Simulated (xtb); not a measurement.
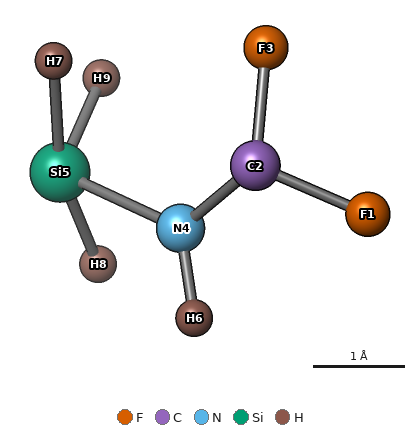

Fig. 1: The structure (ball-and-stick view, seen at a tilt; atoms are numbered from 1 in the order of the input).

## Frequency calculation, with input and output: CH4F2NSi

CH4F2NSi, multiplicity 4, SMILES F[C](F)N[SiH3], computed with GFN1-xTB, GBSA solvent benzene (xtb 6.7.1).

The geometry was optimised with GFN1-xTB/GBSA(benzene).

The input (geom.xyz)
```
9
start
F     -1.997750    -0.702219     1.344402
C     -1.355005     0.218664     0.584279
F     -0.716619     1.073757     1.410269
N     -0.492764    -0.381242    -0.323954
Si     1.112072     0.195415    -0.948684
H     -0.963654    -1.180416    -0.732892
H      0.683502     1.616108    -0.525534
H      1.601320    -1.256208    -0.943481
H      2.128877     0.416150     0.135596
```

File input.inp
```
$thermo
   imagthr=-50
$end
```

Hardware: 1 thread of Intel Xeon @ 2.90GHz (Ice Lake), 16 GiB of memory available, shared host.

Launch command:
```bash
xtb geom.xyz -c 0 -u 3 --gfn 1 --gbsa benzene reference --molden --hess --etemp 3000 -I input.inp -P 1 > run.log
```

Log
```
* xtb version 6.7.1
   ID    Z sym.   atoms
    1    9 F      1, 3
    2    6 C      2
    3    7 N      4
    4   14 Si     5
    5    1 H      6-9

           -------------------------------------------------
          |                Calculation Setup                |
           -------------------------------------------------

          program call               : xtb geom.xyz -c 0 -u 3 --gfn 1 --gbsa benzene reference --molden --hess --etemp 3000 -I input.inp -P 1
          coordinate file            : geom.xyz
          omp threads                :                     1

           -------------------------------------------------
          |                 G F N 1 - x T B                 |
           -------------------------------------------------

      * Hamiltonian:
        H0-scaling (s, p, d)           1.850000    2.250000    2.000000
        zeta-weighting                 0.000000
      * Dispersion:
        s8                             2.400000
        a1                             0.630000
        a2                             5.000000
        s9                             0.000000
      * Repulsion:
        kExp                           1.500000
        rExp                           1.000000
      * Coulomb:
        alpha                          2.000000
        third order                    atomic
        anisotropic                    false
      * Halogen bond correction:
        rad-scale                      1.300000
        damping                        0.440000

      * Solvation model:               GBSA
        Solvent                        benzene
        Parameter file                 internal GFN1-xTB/GBSA
        Dielectric constant                7.0000E+00
        Reference state                gsolv=reference [X=1]
        Free energy shift                  3.1362E-03 Eh       1.9680E+00 kcal/mol
        Temperature                        2.9815E+02 K
        Density                            8.6700E-01 kg/L
        Solvent mass                       7.8110E+01 g/mol
        Interaction kernel             Still
        Born radius scaling (c1)           1.5977E+00
        Born radii integrator          GBOBC
        Born offset                        5.3290E-02 a0       1.0070E-01 AA
        H-bond correction              false
        Ion screening                  false
        Surface tension                    1.0000E-05 Eh       1.5569E+01 dyn/cm
        Grid points                               230 per atom

          ...................................................
          :                      SETUP                      :
          :.................................................:
          :  # basis functions                  34          :
          :  # atomic orbitals                  33          :
          :  # shells                           19          :
          :  # electrons                        31          :
          :  # halogen bonds                     0          :
          :  max. iterations                   250          :
          :  Hamiltonian                  GFN1-xTB          :
          :  restarted?                      false          :
          :  GBSA solvation                   true          :
          :  PC potential                    false          :
          :  electronic temp.         3000.0000000     K    :
          :  accuracy                    1.0000000          :
          :  -> integral cutoff          0.2500000E+02      :
          :  -> integral neglect         0.1000000E-07      :
          :  -> SCF convergence          0.1000000E-05 Eh   :
          :  -> wf. convergence          0.2000000E-04 e    :
          :  Broyden damping             0.4000000          :
          :  net charge                          0          :
          :  unpaired electrons                  3          :
          ...................................................

 iter      E             dE          RMSdq      gap      omega  full diag
   1    -19.3862133 -0.193862E+02  0.576E+00    2.98       0.0  T
   2    -19.4678624 -0.816491E-01  0.393E+00    3.35       1.0  T
   3    -19.4776270 -0.976464E-02  0.183E+00    3.33       1.0  T
   4    -19.4793617 -0.173465E-02  0.181E-01    3.32       1.0  T
   5    -19.4796302 -0.268492E-03  0.340E-02    3.33       1.0  T
   6    -19.4796389 -0.872048E-05  0.441E-03    3.33       7.6  T
   7    -19.4796390 -0.149960E-06  0.924E-04    3.33      36.1  T
   8    -19.4796390 -0.297717E-09  0.492E-04    3.33      67.8  T
   9    -19.4796390 -0.218492E-09  0.154E-04    3.33     215.9  T
  10    -19.4796390 -0.272010E-09  0.474E-05    3.33     703.3  T

   *** convergence criteria satisfied after 10 iterations ***

         #    Occupation            Energy/Eh            Energy/eV
      -------------------------------------------------------------
         1        2.0000           -0.8748582             -23.8061
       ...           ...                  ...                  ...
        11        1.9999           -0.5431962             -14.7811
        12        1.9991           -0.5160434             -14.0423
        13        1.9836           -0.4884606             -13.2917
        14        1.8733           -0.4679256             -12.7329
        15        1.1441           -0.4326553             -11.7732
        16        1.0001           -0.3576280              -9.7316
        17        0.9984           -0.3108151              -8.4577 (HOMO)
        18        0.0016           -0.1883658              -5.1257 (LUMO)
        19        0.0000           -0.1171333              -3.1874
        20        0.0000           -0.1040888              -2.8324
        21                         -0.0771877              -2.1004
        22                         -0.0719574              -1.9581
       ...                                ...                  ...
        33                          1.6532489              44.9872
      -------------------------------------------------------------
                  HL-Gap            0.1224493 Eh            3.3320 eV
             Fermi-level           -0.3495718 Eh           -9.5123 eV

 SCC (total)                   0 d,  0 h,  0 min,  0.007 sec
 SCC setup                      ...        0 min,  0.000 sec (  2.833%)
 Dispersion                     ...        0 min,  0.000 sec (  0.365%)
 classical contributions        ...        0 min,  0.000 sec (  0.183%)
 integral evaluation            ...        0 min,  0.002 sec ( 24.549%)
 iterations                     ...        0 min,  0.002 sec ( 28.077%)
 molecular gradient             ...        0 min,  0.003 sec ( 42.638%)
 printout                       ...        0 min,  0.000 sec (  1.237%)

         :::::::::::::::::::::::::::::::::::::::::::::::::::::
         ::                     SUMMARY                     ::
         :::::::::::::::::::::::::::::::::::::::::::::::::::::
         :: total energy             -19.407291201062 Eh    ::
         :: total w/o Gsasa/hb       -19.404496148170 Eh    ::
         :: gradient norm              0.000212389904 Eh/a0 ::
         :: HOMO-LUMO gap              3.332016164294 eV    ::
         ::.................................................::
         :: SCC energy               -19.479639037995 Eh    ::
         :: -> electrostatic           0.044268240791 Eh    ::
         :: -> Gsolv                  -0.007061452951 Eh    ::
         ::    -> Gelec               -0.004266400059 Eh    ::
         ::    -> Gsasa               -0.005931219765 Eh    ::
         ::    -> Ghb                  0.000000000000 Eh    ::
         ::    -> Gshift               0.003136166874 Eh    ::
         :: repulsion energy           0.074878000393 Eh    ::
         :: dispersion energy         -0.002530163459 Eh    ::
         :: halogen bond corr.         0.000000000000 Eh    ::
         :: add. restraining           0.000000000000 Eh    ::
         :: total charge               0.000000000205 e     ::
         :::::::::::::::::::::::::::::::::::::::::::::::::::::

           -------------------------------------------------
          |                Numerical Hessian                |
           -------------------------------------------------
step length          :   0.00500
SCC accuracy         :   0.30000
Hessian scale factor :   1.00000
frozen atoms in %    :   0.00000    0
RMS gradient         :   0.00021
estimated CPU  time      0.01 min

writing file <hessian>.

 projected vibrational frequencies (cm⁻¹)
eigval :       -0.00    -0.00    -0.00     0.00     0.00     0.00
eigval :       17.86    84.46   172.05   284.87   343.02   456.53
eigval :      489.80   560.94   587.67   614.50   733.65   821.68
eigval :      895.65   979.41  1026.51  1199.93  1253.74  1628.84
eigval :     1697.97  1846.63  3435.03
           -------------------------------------------------
          |                Property Printout                |
           -------------------------------------------------

    * Orbital Energies and Occupations

         #    Occupation            Energy/Eh            Energy/eV
      -------------------------------------------------------------
         1        2.0000           -0.8748581             -23.8061
       ...           ...                  ...                  ...
         5        2.0000           -0.6269137             -17.0592
         6        2.0000           -0.6141507             -16.7119
         7        2.0000           -0.6017777             -16.3752
         8        2.0000           -0.5955977             -16.2070
         9        2.0000           -0.5583211             -15.1927
        10        2.0000           -0.5463218             -14.8662
        11        1.9999           -0.5431961             -14.7811
        12        1.9991           -0.5160431             -14.0422
        13        1.9836           -0.4884605             -13.2917
        14        1.8733           -0.4679254             -12.7329
        15        1.1441           -0.4326554             -11.7732
        16        1.0001           -0.3576277              -9.7315
        17        0.9984           -0.3108153              -8.4577 (HOMO)
        18        0.0016           -0.1883660              -5.1257 (LUMO)
        19        0.0000           -0.1171336              -3.1874
        20        0.0000           -0.1040890              -2.8324
        21                         -0.0771879              -2.1004
        22                         -0.0719576              -1.9581
        23                         -0.0494245              -1.3449
        24                         -0.0314514              -0.8558
        25                         -0.0241288              -0.6566
        26                          0.0181733               0.4945
        27                          0.0282471               0.7686
        28                          0.1951856               5.3113
       ...                                ...                  ...
        33                          1.6532486              44.9872
      -------------------------------------------------------------
                  HL-Gap            0.1224493 Eh            3.3320 eV
             Fermi-level           -0.3495719 Eh           -9.5123 eV

  Mulliken/CM5 charges         n(s)   n(p)   n(d)
     1F    -0.26489 -0.28069   1.836  5.429  0.000
     2C     0.44614  0.54501   1.085  2.468  0.000
     3F    -0.25334 -0.26919   1.830  5.423  0.000
     4N    -0.34410 -0.64718   1.480  3.864  0.000
     5Si    0.16285 -0.03216   1.292  1.871  0.674
     6H     0.23572  0.43179   0.764  0.000  0.000
     7H    -0.00903  0.06938   1.009  0.000  0.000
     8H    -0.03925  0.03833   1.039  0.000  0.000
     9H     0.06590  0.14470   0.934  0.000  0.000

Wiberg/Mayer (AO) data.
largest (>0.10) Wiberg bond orders for each atom

 ---------------------------------------------------------------------------
     #   Z sym  total        # sym  WBO       # sym  WBO       # sym  WBO
 ---------------------------------------------------------------------------
Molecule has no symmetry elements
It seems to be the C1 point group
     1   9 F    1.065 --     2 C    0.951
     2   6 C    3.177 --     4 N    1.183     3 F    0.959     1 F    0.951
     3   9 F    1.088 --     2 C    0.959
     4   7 N    3.223 --     2 C    1.183     5 Si   0.997     6 H    0.900
     5  14 Si   3.460 --     4 N    0.997     8 H    0.823     7 H    0.770
                             9 H    0.739
     6   1 H    0.961 --     4 N    0.900
     7   1 H    0.887 --     5 Si   0.770
     8   1 H    0.908 --     5 Si   0.823
     9   1 H    0.842 --     5 Si   0.739
 ---------------------------------------------------------------------------

Topologies differ in total number of bonds
Writing topology from bond orders to xtbtopo.mol

MOs/occ written to file <molden.input>

 dipole moment from electron density (au)
     X       Y       Z
   0.4148  -0.3983  -0.8944  total (Debye):    2.703

           -------------------------------------------------
          |               Frequency Printout                |
           -------------------------------------------------
 projected vibrational frequencies (cm⁻¹)
eigval :       -0.00    -0.00    -0.00     0.00     0.00     0.00
eigval :       17.86    84.46   172.05   284.87   343.02   456.53
eigval :      489.80   560.94   587.67   614.50   733.65   821.68
eigval :      895.65   979.41  1026.51  1199.93  1253.74  1628.84
eigval :     1697.97  1846.63  3435.03
 reduced masses (amu)
   1: 23.39   2: 16.23   3: 19.01   4: 22.10   5: 17.37   6: 17.72   7:  9.53   8: 12.22
   9: 15.21  10:  3.28  11: 19.20  12: 13.17  13:  8.64  14:  5.09  15: 13.16  16: 13.30
  17:  4.11  18:  2.18  19:  2.13  20: 13.34  21: 12.71  22: 10.84  23:  7.51  24:  1.36
  25:  2.04  26:  1.68  27:  1.85
 IR intensities (km·mol⁻¹)
   1:  0.59   2:  1.36   3:  0.33   4:  1.33   5:  0.22   6:  0.12   7:  9.65   8:  0.67
   9:  4.24  10: 11.98  11: 33.10  12: 26.96  13: 89.68  14: 36.53  15: 85.78  16: 36.47
  17:179.24  18:172.78  19: 78.07  20:140.79  21:282.73  22:267.08  23:403.37  24: 56.84
  25:185.56  26: 24.74  27: 21.64
 Raman intensities (Ä⁴*amu⁻¹)
   1:  0.00   2:  0.00   3:  0.00   4:  0.00   5:  0.00   6:  0.00   7:  0.00   8:  0.00
   9:  0.00  10:  0.00  11:  0.00  12:  0.00  13:  0.00  14:  0.00  15:  0.00  16:  0.00
  17:  0.00  18:  0.00  19:  0.00  20:  0.00  21:  0.00  22:  0.00  23:  0.00  24:  0.00
  25:  0.00  26:  0.00  27:  0.00
 output can be read by thermo (or use thermo option).
 writing <g98.out> molden fake output.
 recommended (thermochemical) frequency scaling factor: 1.0
           -------------------------------------------------
          |             Thermodynamic Functions             |
           -------------------------------------------------

c1  symmetry found (for desy threshold:  0.10E+00) used in thermo

          ...................................................
          :                      SETUP                      :
          :.................................................:
          :  # frequencies                          21      :
          :  # imaginary freq.                       0      :
          :  linear?                             false      :
          :  only rotor calc.                    false      :
          :  symmetry                               c1      :
          :  rotational number                       1      :
          :  scaling factor                  1.0000000      :
          :  rotor cutoff                   50.0000000 cm⁻¹ :
          :  imag. cutoff                  -50.0000000 cm⁻¹ :
          :.................................................:

    mode    ω/cm⁻¹     T·S(HO)/kcal·mol⁻¹    T·S(FR)/kcal·mol⁻¹   T·S(vib)
   ------------------------------------------------------------------------
       1     17.86    -2.04515 (  1.60%)    -1.36008 ( 98.40%)    -1.37104
       2     84.46    -1.12833 ( 89.06%)    -0.90092 ( 10.94%)    -1.10346
       3    172.05    -0.71944 ( 99.29%)    -0.69031 (  0.71%)    -0.71923
       4    284.87    -0.44849 ( 99.91%)    -0.54099 (  0.09%)    -0.44858
   ------------------------------------------------------------------------

   temp. (K)  partition function   enthalpy   heat capacity  entropy
                                   cal/mol     cal/K/mol   cal/K/mol   J/K/mol
 298.15  VIB   172.                 2768.489     16.939     17.170
         ROT  0.142E+06              888.752      2.981     26.557
         INT  0.244E+08             3657.241     19.920     43.727
         TR   0.912E+27             1481.254      4.968     39.582
         TOT                        5138.4951    24.8883    83.3099   348.5686

       T/K    H(0)-H(T)+PV         H(T)/Eh          T*S/Eh         G(T)/Eh
   ------------------------------------------------------------------------
    298.15    0.818871E-02    0.517717E-01    0.395832E-01    0.121885E-01
   ------------------------------------------------------------------------

         :::::::::::::::::::::::::::::::::::::::::::::::::::::
         ::                  THERMODYNAMIC                  ::
         :::::::::::::::::::::::::::::::::::::::::::::::::::::
         :: total free energy         -19.395102673767 Eh   ::
         ::.................................................::
         :: total energy              -19.407291200936 Eh   ::
         :: zero point energy           0.043583036415 Eh   ::
         :: G(RRHO) w/o ZPVE           -0.031394509246 Eh   ::
         :: G(RRHO) contrib.            0.012188527169 Eh   ::
         :::::::::::::::::::::::::::::::::::::::::::::::::::::

           -------------------------------------------------
          | TOTAL ENERGY              -19.407291200936 Eh   |
          | TOTAL ENTHALPY            -19.355519451354 Eh   |
          | TOTAL FREE ENERGY         -19.395102673767 Eh   |
          | GRADIENT NORM               0.000212280483 Eh/α |
          | HOMO-LUMO GAP               3.332015031130 eV   |
           -------------------------------------------------

------------------------------------------------------------------------
------------------------------------------------------------------------
 total:
 *  cpu-time:     0 d,  0 h,  0 min,  0.337 sec
 * ratio c/w:     1.000 speedup
 SCF:
 *  cpu-time:     0 d,  0 h,  0 min,  0.007 sec
 * ratio c/w:     1.000 speedup
 analytical hessian:
 *  cpu-time:     0 d,  0 h,  0 min,  0.323 sec
 * ratio c/w:     1.000 speedup
```

Standard error
```
normal termination of xtb
```

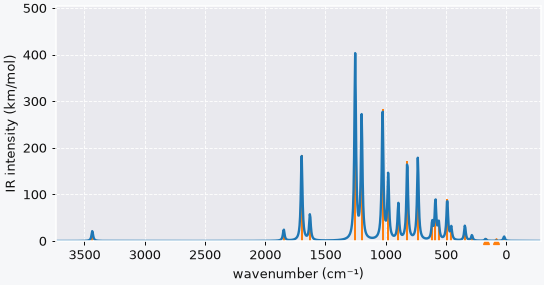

Fig. 2: Harmonic infrared spectrum, unscaled: sticks (degenerate modes added up, dark ones marked on the axis) with a Lorentzian envelope of 16 cm⁻¹ full width, scaled to the tallest stick. 21 modes from 18 to 3435 cm⁻¹, none imaginary. The strongest line is at 1254 cm⁻¹ (403 km/mol).

Key numbers

| quantity | value |
| --- | --- |
| outcome | converged |
| electrons treated | 31 |
| total energy | −19.407291 hartree |
| dispersion energy | −0.002530 hartree |
| solvation energy | −0.007061 hartree |
| basis functions | 34 |
| zero-point energy | 0.043583 hartree |
| dipole moment | 2.70 D |
| wavenumbers, lowest and highest | 18 and 3435 cm⁻¹ |
| peak memory | 0.071 GiB |

Remarks

Settings noted for this run: method = gfn1-xtb; task = frequencies; x = {"imaginary_cutoff": -50, "etemp": 3000}; geo = {"prev": 1}; partner = multiplicity 4; sm = GBSA; solvent = benzene. These settings are looser than, or depart from, a standard set-up, so the numbers are not reference values for this system.
